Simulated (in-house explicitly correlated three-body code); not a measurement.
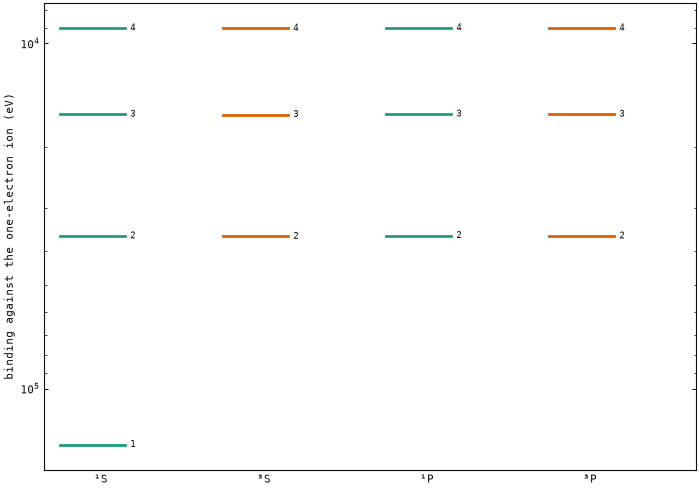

Two electrons around a point charge Z = 104 (Rf¹⁰²⁺). Computed variationally in 260 exponentially correlated functions with an in-house code, non-relativistic, converged to about 10⁻⁸ of the energy. The plot shows the bound S and P states that converged, by term and principal number n, on a logarithmic scale of binding.

How do singlets and triplets lie?

The ground state is bound by 145.4 keV. The n = 2 states drawn run, from the deepest, 2 ³S (36.26 keV), 2 ³P (36.15 keV), 2 ¹S (36.14 keV), 2 ¹P (36.06 keV). Exchange puts 2 ³S below 2 ¹S by 122.4 eV and 2 ³P below 2 ¹P by 94.3 eV. Quantum defects n − (Z − 1)/√(2 E(binding)): 2 ³S 0.005, 2 ³P 0.002, 2 ¹S 0.001, 2 ¹P −0.001.

Cost: the calculation behind this needed 35 s of wall time on one thread of Arm Neoverse V2. The host was shared with other jobs.
